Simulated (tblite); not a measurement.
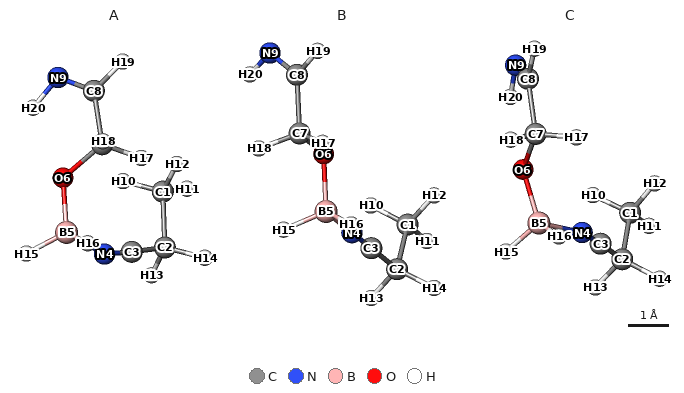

3 geometries from one relaxation of C5H11BN2O, in shuffled order. The picture is a ball-and-stick view, seen from a free direction.

These are results of GFN2-xTB geometry optimisation, gas phase (tblite), not measurements. 

Q: Order the frames from highest to lowest energy.

A: B, C, A. They are steps 0, 79, 176, at +13.7 kcal/mol, +2.54 kcal/mol relative to the last. H17 moves most after the best rigid fit: 2.29 Å. By element the largest moves are H 2.29 Å, C 1.39 Å, N 1.26 Å, O 1.04 Å, B 1.01 Å. Among the contacts that change: N4–B5 1.481 → 1.571 Å, C2–C3 1.477 → 1.433 Å, B5–O6 1.477 → 1.440 Å, C8–N9 1.289 → 1.252 Å. Bond angles that change, for instance: C3–N4–B5 178.3° → 156.2°, C8–N9–H20 121.9° → 111.9°, B5–O6–C7 110.0° → 119.1°. Groups turn about B5–O6 by about 100°, C7–C8 by about 65°. Over 176 geometry steps the energy falls by 13.7 kcal/mol.

Time and hardware: the GFN2-xTB geometry optimisation behind this (20 atoms in its input) needed 0.97 s of wall time on one thread of Arm Neoverse V2, with a peak memory of 0.18 GiB. The host was shared, so the time is rough.
